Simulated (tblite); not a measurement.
**C8H8O: molecular dynamics (part 1 of 3)**

C8H8O, SMILES O=CC1=CC2(C=C1)CC2, computed with GFN2-xTB Langevin dynamics, gas phase (tblite 0.8.0).

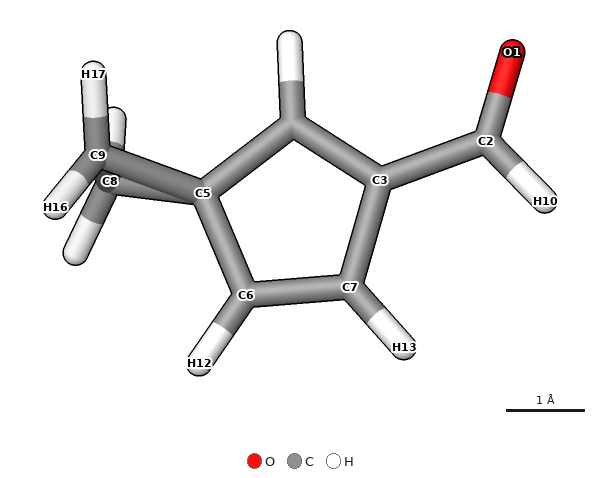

**Figure 1.** The starting structure (stick view, seen at a tilt; atoms are numbered from 1 in the order of the input). Bond lengths as drawn: C–C 1.34 to 1.52 Å, C–H 1.07 to 1.11 Å and C–O 1.21 Å.

**Input**
```
{"job": {"kind": "md", "xc": "GFN2-xTB", "basis": "xTB", "temperature": 300, "steps": 2000, "every": 50}, "charge": 0, "multiplicity": 1}
O      3.387865     0.657193     1.237489
C      2.938338     0.177387     0.224446
C      1.527725     0.008316    -0.077769
C      0.482181     0.350847     0.724682
C     -0.760757     0.003953     0.044397
C     -0.341886    -0.575518    -1.240602
C      0.999433    -0.568033    -1.302104
C     -2.022729     0.846391     0.190132
C     -1.982328    -0.491648     0.810263
H      3.612570    -0.184097    -0.578965
H      0.544022     0.798779     1.698478
H     -1.032578    -0.932942    -1.981397
H      1.612925    -0.921573    -2.110150
H     -2.606616     0.991058    -0.705746
H     -1.948561     1.719546     0.819453
H     -2.538363    -1.297243     0.356199
H     -1.878238    -0.570387     1.881285
```

The first line tells a small driver script what to run in tblite; the rest is the geometry in Å.

Command:
```bash
OMP_NUM_THREADS=1 python <driver script> task.json out
```

**What the program printed**
```
t/fs     T/K      E/eV
    0.0   259.0   -685.64105
   25.0   130.7   -685.10514
   50.0   249.6   -685.20347
   75.0   224.3   -685.18093
  100.0   193.6   -685.11728
  125.0   257.4   -685.09730
  150.0   312.5   -685.12647
  175.0   352.5   -685.13307
  200.0   262.5   -685.12604
  225.0   271.0   -685.06072
  250.0   295.9   -685.11794
  275.0   317.4   -685.11664
  300.0   205.6   -684.97303
  325.0   238.0   -685.07150
  350.0   307.4   -685.25837
  375.0   240.4   -685.12644
  400.0   196.1   -685.05114
  425.0   266.7   -685.09961
  450.0   333.0   -685.08570
  475.0   228.0   -684.70911
  500.0   313.1   -684.92753
  525.0   410.5   -685.16946
  550.0   342.7   -684.76991
  575.0   480.9   -684.89434
  600.0   458.7   -684.97412
  625.0   400.7   -684.92105
  650.0   276.8   -684.88990
  675.0   379.1   -685.07084
  700.0   289.0   -685.15461
  725.0   293.9   -685.17045
  750.0   423.0   -685.22910
  775.0   282.8   -684.86564
  800.0   412.0   -685.07306
  825.0   265.1   -685.07419
  850.0   278.6   -685.20650
  875.0   233.4   -685.08759
  900.0   313.1   -685.01450
  925.0   273.5   -685.07569
  950.0   331.0   -685.18586
  975.0   268.8   -685.08970
 1000.0   306.0   -685.04607
```

**Trajectory as extended XYZ (Å, eV, eV/Å), 41 frames, from step=0 to step=40**
```
17
Properties=species:S:1:pos:R:3:forces:R:3 step=0 time_fs=0.0 energy=-685.64105 temperature=259.0
O     3.3879    0.6572    1.2375   -0.0016   0.0011   0.0009
C     2.9383    0.1774    0.2244    0.0049   0.0017   0.0007
C     1.5277    0.0083   -0.0778    0.0026  -0.0029   0.0051
C     0.4822    0.3508    0.7247   -0.0002   0.0010   0.0012
C    -0.7608    0.0040    0.0444    0.0006   0.0022   0.0049
C    -0.3419   -0.5755   -1.2406   -0.0019   0.0001   0.0044
C     0.9994   -0.5680   -1.3021   -0.0004   0.0019  -0.0002
C    -2.0227    0.8464    0.1901    0.0006   0.0023   0.0008
C    -1.9823   -0.4916    0.8103   -0.0022   0.0007  -0.0014
H     3.6126   -0.1841   -0.5790    0.0009  -0.0008  -0.0081
H     0.5440    0.7988    1.6985   -0.0017   0.0002  -0.0019
H    -1.0326   -0.9329   -1.9814   -0.0015  -0.0023  -0.0009
H     1.6129   -0.9216   -2.1102    0.0033  -0.0041  -0.0033
H    -2.6066    0.9911   -0.7057    0.0023  -0.0013   0.0014
H    -1.9486    1.7195    0.8195   -0.0042  -0.0035   0.0030
H    -2.5384   -1.2972    0.3562    0.0030   0.0021  -0.0035
H    -1.8782   -0.5704    1.8813   -0.0045   0.0016  -0.0033
17
Properties=species:S:1:pos:R:3:forces:R:3 step=1 time_fs=25.0 energy=-685.10514 temperature=130.7
O     3.3755    0.6604    1.2595   -0.4959  -0.4629  -1.3211
C     2.9186    0.1363    0.2469   -0.3012   0.5195   1.7211
C     1.5061    0.0552   -0.0922   -0.9161  -0.0913  -0.1266
C     0.4326    0.3518    0.6950    0.5922  -0.1885  -0.2283
C    -0.8310   -0.0511    0.0683    2.9571  -0.1827  -1.3179
C    -0.3635   -0.6406   -1.2207   -2.4347  -0.6863  -0.0364
C     0.9379   -0.5737   -1.2806    2.6716  -0.0328  -0.1544
C    -1.9766    0.8528    0.2141   -0.8704   1.1172   1.1940
C    -2.0373   -0.5378    0.7756    0.4139   0.1543   0.9533
H     3.5355   -0.4645   -0.4086    0.5496  -0.1203  -0.4863
H     0.5701    0.8423    1.6099   -0.2895   0.4528   1.0734
H    -1.0159   -1.2040   -1.9063    0.3338   0.6925   0.4013
H     1.6079   -0.9247   -2.0347   -0.0432  -0.2158  -0.4648
H    -2.5569    1.0968   -0.6482   -0.2981  -0.0651  -0.3255
H    -1.7760    1.7602    0.8460   -0.4893  -1.1918  -0.3642
H    -2.4651   -1.3152    0.1902   -0.9003  -0.2312  -0.0977
H    -1.8680   -0.8108    1.8252   -0.4796   0.5324  -0.4199
17
Properties=species:S:1:pos:R:3:forces:R:3 step=2 time_fs=50.0 energy=-685.20347 temperature=249.6
O     3.2695    0.7062    1.2011    0.5150   0.4495   0.6778
C     2.8207    0.1533    0.2394   -0.7216  -0.1908  -0.4563
C     1.4173    0.0552   -0.1014   -0.2043  -1.0922  -0.6677
C     0.3856    0.4022    0.7207    0.3720   0.0203  -0.0442
C    -0.8695   -0.0062    0.0926    1.2276  -0.9635  -0.5965
C    -0.4013   -0.7664   -1.1411   -0.7623   1.4721   0.4744
C     0.9154   -0.7210   -1.3040    0.5352   1.6447   2.2597
C    -2.1068    0.8570    0.2250   -0.2529  -0.3571  -1.9920
C    -2.1322   -0.4872    0.7964    0.4465  -0.4616   0.3347
H     3.4319   -0.4024   -0.4720    0.6211  -0.1599  -0.2735
H     0.5405    0.9287    1.6693   -0.3498  -0.3142  -0.6062
H    -1.0741   -1.0759   -1.8803   -0.9256  -0.6503  -0.5557
H     1.5422   -1.0633   -2.0958    0.0159  -0.2066  -0.0274
H    -2.5805    1.1362   -0.7195   -0.1689  -0.4262   0.3273
H    -1.9948    1.6855    0.8471    0.1069   0.9982   1.0225
H    -2.5805   -1.3353    0.3002   -0.3060   0.2401   0.0102
H    -2.0580   -0.5860    1.8666   -0.1489  -0.0026   0.1128
17
Properties=species:S:1:pos:R:3:forces:R:3 step=3 time_fs=75.0 energy=-685.18093 temperature=224.3
O     3.1864    0.7716    1.2196    1.1737   0.7677   1.5302
C     2.8328    0.1781    0.2593   -1.7091  -0.4110  -1.5434
C     1.4120   -0.0715   -0.0059   -0.8125  -0.8809  -1.4326
C     0.3587    0.3658    0.7110   -1.1507  -0.3362   0.2646
C    -0.9100   -0.0552    0.0709    0.8891   0.8581  -0.0119
C    -0.5372   -0.6666   -1.1853    1.2700  -1.6200   0.1102
C     0.8143   -0.7979   -1.1712    0.4043   0.4261   0.4770
C    -2.1345    0.8083    0.1901   -0.5778   1.6558  -1.4322
C    -2.1443   -0.4866    0.8076   -0.3122  -0.6250   0.8092
H     3.4804   -0.1208   -0.5793    0.3650  -0.1720   0.0805
H     0.3330    0.9300    1.6114    0.2451   0.2456   0.3753
H    -1.2364   -1.2622   -1.7679    0.3128   0.5318  -0.0815
H     1.4484   -1.3619   -1.8282   -0.0993   0.1236  -0.3477
H    -2.6856    0.8661   -0.7443   -0.0532   0.2381   0.0737
H    -2.0732    1.7582    0.6797    0.0617   0.0850   0.4413
H    -2.8068   -1.1774    0.3279    0.0970  -0.6223   0.1274
H    -2.0372   -0.5445    1.8644   -0.1040  -0.2644   0.5600
17
Properties=species:S:1:pos:R:3:forces:R:3 step=4 time_fs=100.0 energy=-685.11728 temperature=193.6
O     3.2333    0.7727    1.1988   -1.1380  -0.5570  -0.8773
C     2.6679    0.1753    0.2842    2.6461   0.3493   1.0515
C     1.3275   -0.1508    0.0530   -1.6004  -0.0287  -0.4092
C     0.2474    0.2637    0.7703   -0.1419   0.3927   0.0096
C    -0.9680   -0.0448    0.0461   -0.1077  -0.2935   0.6568
C    -0.5316   -0.7746   -1.1293    2.2812   0.4100  -1.4244
C     0.8625   -0.7898   -1.1754   -2.9304   0.8276   1.7391
C    -2.2869    0.7656    0.1546    0.7548   1.8489  -1.1778
C    -2.1893   -0.4917    0.8238   -1.2141  -1.3278   0.9126
H     3.2814   -0.2313   -0.5352    0.4700   0.0330  -0.2630
H     0.2883    0.7736    1.7040   -0.0263   0.1721   0.3269
H    -1.1628   -0.9954   -1.9757   -0.0465  -0.2932   0.2801
H     1.5223   -1.1377   -1.8981    0.5341  -0.6226  -0.9800
H    -2.7766    0.9500   -0.7944   -0.1165  -0.3155   0.1408
H    -2.2265    1.6700    0.7607    0.0652  -0.1859  -0.2067
H    -2.7630   -1.3433    0.4067    0.5644   0.4876   0.6698
H    -2.1420   -0.3310    1.9086    0.0060  -0.8969  -0.4487
17
Properties=species:S:1:pos:R:3:forces:R:3 step=5 time_fs=125.0 energy=-685.09730 temperature=257.4
O     3.2385    0.7531    1.1599    0.5753   0.5302   0.5245
C     2.7479    0.0047    0.3688   -1.1567  -0.5958   0.0718
C     1.3076   -0.1750    0.1618   -1.9631   0.4350  -0.2011
C     0.1684    0.2472    0.8578    1.1285   0.1965  -0.7764
C    -1.0465   -0.0729    0.0047    1.6631   0.0230   1.4619
C    -0.5520   -0.6982   -1.2001    3.0406  -0.3844   0.5941
C     0.8203   -0.7651   -1.0769   -0.3369  -0.1279  -0.8375
C    -2.2560    0.7651    0.0976   -1.5333   1.2619   0.2085
C    -2.2717   -0.5477    0.7632   -0.6723  -0.6697  -0.4894
H     3.3419   -0.6586   -0.2846    0.1772   0.0919  -0.0949
H     0.2157    0.7958    1.8284   -0.4116  -0.7071  -1.1125
H    -1.0645   -1.2049   -1.9661   -0.7348   0.0265  -0.5050
H     1.5428   -1.1216   -1.8368   -0.7887   0.0930   0.5599
H    -2.9612    0.8941   -0.7245    0.5630  -0.2313  -0.1894
H    -2.2236    1.6893    0.6519    0.2621  -0.0107   0.3451
H    -2.8501   -1.2710    0.1713    0.2342  -0.0011   0.7929
H    -2.2155   -0.6909    1.8367   -0.0467   0.0701  -0.3524
17
Properties=species:S:1:pos:R:3:forces:R:3 step=6 time_fs=150.0 energy=-685.12647 temperature=312.5
O     3.2724    0.7683    1.0761   -0.0530  -0.1382   0.3677
C     2.6953   -0.1425    0.5409   -0.5611   0.4949  -0.8312
C     1.2940   -0.2003    0.1312   -0.3652   0.1676   0.0708
C     0.2203    0.3129    0.8222    0.8123  -1.4004  -0.5173
C    -1.0020   -0.0589    0.0946    1.9837   1.0770  -0.1995
C    -0.4901   -0.5808   -1.1716    0.1710  -1.1357  -1.6917
C     0.8450   -0.8148   -1.1463   -0.9987   1.0979   1.4950
C    -2.2120    0.7912    0.1710   -1.6580   1.3253  -0.1198
C    -2.2743   -0.5963    0.6585   -0.1446   0.0427  -0.2246
H     3.1979   -1.0109    0.1260    0.7640  -0.5715   0.0461
H     0.3024    0.7319    1.7999   -0.2021   0.1841   0.1532
H    -1.0945   -0.8224   -2.0658    0.1184   0.1196   0.9234
H     1.4295   -1.2878   -1.9118    0.1358   0.2046   0.1698
H    -2.6808    1.1191   -0.7709    0.1730  -0.4251   0.5552
H    -2.3406    1.5302    0.9676    0.5259  -0.0286  -0.4424
H    -2.6921   -1.3111    0.0045   -0.6197  -0.8085  -0.1808
H    -2.3337   -0.7617    1.7074   -0.0817  -0.2056   0.4258
17
Properties=species:S:1:pos:R:3:forces:R:3 step=7 time_fs=175.0 energy=-685.13307 temperature=352.5
O     3.2530    0.7594    1.0917   -0.3551  -1.3196  -0.5461
C     2.7233   -0.2021    0.5485   -0.6883   2.1589   0.5483
C     1.3260   -0.1611    0.0680   -0.0252  -0.4758   0.3287
C     0.2801    0.2704    0.8194   -0.6317   0.6293  -0.5239
C    -0.9489    0.0726    0.0272   -0.3397  -0.0171   0.8802
C    -0.5153   -0.5893   -1.1785   -1.2947   0.1920  -1.2704
C     0.7902   -0.7569   -1.1622    2.2559   0.0610   0.3293
C    -2.3218    0.7975    0.1664    1.8486   0.4234   0.5465
C    -2.1981   -0.5700    0.6247    0.0313  -0.5396   0.3781
H     3.2020   -1.1557    0.4403    0.6308  -0.7086  -0.2185
H     0.2798    0.7465    1.7842    0.1714  -0.0848  -0.0723
H    -1.2438   -0.8797   -1.9267    0.3540  -0.0225  -0.0082
H     1.4831   -1.1827   -1.8752   -0.4345  -0.0750  -0.0357
H    -2.7442    0.9572   -0.7763   -0.7831   0.3925  -0.9360
H    -2.3165    1.6233    0.8578   -0.1300   0.0207   0.0121
H    -2.6480   -1.2935   -0.0345   -0.0886  -0.4141   0.4563
H    -2.0652   -0.7809    1.6694   -0.5212  -0.2207   0.1316
17
Properties=species:S:1:pos:R:3:forces:R:3 step=8 time_fs=200.0 energy=-685.12604 temperature=262.5
O     3.2042    0.7546    1.1581   -0.3837  -0.8997  -0.6111
C     2.7123   -0.0855    0.4208   -0.0727   0.9753   0.6930
C     1.3017   -0.1756    0.0745    0.9718   0.2057  -0.3644
C     0.2893    0.3835    0.7361   -2.5846   0.1767   0.9336
C    -0.9498    0.0745   -0.0371   -0.4994  -0.0574   1.4084
C    -0.4972   -0.5148   -1.2881   -0.7865  -0.3104   1.1333
C     0.7899   -0.7515   -1.1611    2.3248  -0.2414  -0.1595
C    -2.2929    0.7889    0.1254    1.3419   0.0568  -0.2126
C    -2.1831   -0.5654    0.7261    0.6910   1.3474  -0.5518
H     3.3034   -0.8416   -0.0859    0.6019  -0.3376  -0.1940
H     0.2041    0.8194    1.7393    0.4303  -0.1695  -0.7224
H    -1.2087   -0.8981   -1.9447   -0.5732  -0.3085  -1.2153
H     1.5081   -1.2098   -1.8187   -0.2875  -0.0925  -0.3361
H    -2.7561    0.8703   -0.8441   -0.4452   0.3855   0.2604
H    -2.1209    1.6710    0.7371   -0.8175  -0.1549  -0.1637
H    -2.6944   -1.3585    0.2075    0.1040  -0.1366   0.2886
H    -2.0975   -0.5718    1.8034   -0.0153  -0.4390  -0.1865
17
Properties=species:S:1:pos:R:3:forces:R:3 step=9 time_fs=225.0 energy=-685.06072 temperature=271.0
O     3.1748    0.6566    1.2476    0.3056   0.6117   0.9646
C     2.7048    0.0609    0.3325   -0.4328  -0.9299  -1.4154
C     1.2979   -0.0689   -0.0463    1.7871  -0.0550   0.2377
C     0.3072    0.3933    0.7051   -2.7170   0.0243  -1.3164
C    -0.9741    0.0975   -0.0034    0.4877  -0.1728   1.2421
C    -0.5349   -0.6266   -1.1956   -0.9588   0.7158  -1.1971
C     0.8042   -0.6925   -1.2541   -1.1017   0.2978   0.9127
C    -2.2815    0.8747    0.1128    0.2628  -2.0621   0.9551
C    -2.1353   -0.5217    0.7900   -0.2400   2.1847  -0.2863
H     3.3273   -0.4981   -0.3915    0.4552  -0.0425  -0.0397
H     0.2493    0.9610    1.5558    0.4792   0.8838   1.7903
H    -1.3012   -0.7651   -1.9591    0.5999  -0.5740   0.0922
H     1.3962   -1.1438   -1.9834    0.6700  -0.4654  -0.8148
H    -2.9422    0.8197   -0.7396    0.2232   0.6205  -0.0262
H    -2.3238    1.7241    0.8084    0.0268  -0.4623  -0.7397
H    -2.5733   -1.3586    0.2921   -0.3369  -0.2372   0.0861
H    -2.2022   -0.4867    1.8776    0.4897  -0.3376  -0.4452
17
Properties=species:S:1:pos:R:3:forces:R:3 step=10 time_fs=250.0 energy=-685.11794 temperature=295.9
O     3.1520    0.5273    1.3033    0.4221   0.2251   0.6103
C     2.7931    0.1845    0.2166   -2.1371   0.0661  -0.5173
C     1.3228    0.0931   -0.1552    1.5913  -0.4137   0.5942
C     0.3158    0.4611    0.6692   -1.2891   0.2012   0.3220
C    -0.9947    0.0356    0.0360    1.0646   0.5906   1.0731
C    -0.5890   -0.6653   -1.1719    1.5052  -0.3008  -0.2890
C     0.7802   -0.6480   -1.2691   -0.8324  -0.8876  -1.4484
C    -2.2324    0.9086    0.1376    0.0245  -2.7349   1.3551
C    -2.1415   -0.4401    0.9275    0.2453   1.3350  -0.5496
H     3.4909   -0.0960   -0.5668    0.2730  -0.1889  -0.4323
H     0.3702    0.9670    1.6517    0.0490  -0.3681  -1.0093
H    -1.2823   -1.2111   -1.7805    0.0124   0.0893  -0.2155
H     1.3607   -1.1842   -2.0947   -0.7725   1.0236   1.4042
H    -2.8660    0.8445   -0.7072   -0.4384   0.3532  -0.5618
H    -2.2446    1.7890    0.7443    0.1582   0.2364  -0.1216
H    -2.7001   -1.3671    0.7329    0.3074   0.8506  -0.3335
H    -1.8979   -0.3157    1.9713   -0.1835  -0.0771   0.1194
17
Properties=species:S:1:pos:R:3:forces:R:3 step=11 time_fs=275.0 energy=-685.11664 temperature=317.4
O     3.1877    0.4458    1.2019   -0.5183   0.2372  -1.3167
C     2.7019    0.3458    0.0764    1.0282  -0.3197   1.5543
C     1.3015    0.1309   -0.1752    0.0744   1.2237   0.8175
C     0.2779    0.5908    0.6236    0.4523  -1.0364   0.3085
C    -0.9578   -0.0565    0.1316    0.5082   1.5470   0.7725
C    -0.5548   -0.7513   -1.0805    0.9935   0.0822   0.4294
C     0.7896   -0.6133   -1.2656   -2.5000  -0.1231   0.6419
C    -2.2236    0.8447    0.1432    0.6857  -1.3910   0.1374
C    -2.1363   -0.3416    1.0502   -0.5983  -1.0054  -2.2533
H     3.3677    0.2517   -0.7970    0.0316   0.0936  -0.1522
H     0.4254    1.2071    1.5232   -0.3338  -0.5303  -0.7122
H    -1.2266   -1.2764   -1.6910   -0.6112  -0.4785  -0.5790
H     1.2606   -1.0322   -2.0829    1.1727  -0.5081  -1.0992
H    -2.6994    0.7747   -0.8167   -0.5978   0.2182   0.1980
H    -2.0010    1.8009    0.5563   -0.3787   0.4510   0.0846
H    -2.6613   -1.2936    0.8043    0.1880   0.9516  -0.1341
H    -2.0509   -0.2730    2.0854    0.4037   0.5879   1.3027
17
Properties=species:S:1:pos:R:3:forces:R:3 step=12 time_fs=300.0 energy=-684.97303 temperature=205.6
O     3.2457    0.4908    1.1299   -0.0418   0.0174   0.3136
C     2.7118    0.3987    0.0556    0.0393   0.2081  -0.4148
C     1.3057    0.1443   -0.1895   -1.0879   0.3295   2.0417
C     0.3031    0.5067    0.7194    0.1240  -1.0247  -3.4548
C    -0.9660    0.0166    0.1179    0.2094   0.5297   1.9018
C    -0.6088   -0.8018   -1.0280   -1.3856   0.2048  -0.3823
C     0.6900   -0.6096   -1.2312    1.5341  -1.3340  -2.0787
C    -2.3268    0.7420    0.1192    0.6384   1.4036  -0.0392
C    -2.0779   -0.3087    1.0996   -1.3408  -2.0509   0.3300
H     3.2945    0.5745   -0.8635    0.1678  -0.1507  -0.3013
H     0.4215    1.1427    1.5245    0.0162   0.7399   1.2746
H    -1.3781   -1.2682   -1.6755    0.9058   0.2683   0.6030
H     1.2339   -1.0830   -2.0802   -0.2637   0.5670   0.8337
H    -2.8913    0.6087   -0.8376    0.3511   0.2250   1.3730
H    -2.2460    1.7467    0.5829   -0.3943  -0.4952  -0.9176
H    -2.5502   -1.2656    0.8680    0.0206   0.0079   0.0578
H    -2.0807   -0.2084    2.2071    0.5073   0.5543  -1.1403
```

Timing: the tblite run behind this (17 atoms in its input) took 43 s of wall time on one thread of Intel Xeon at 2.5 GHz, with a peak memory of 0.18 GiB. The host was shared, so the time is rough.
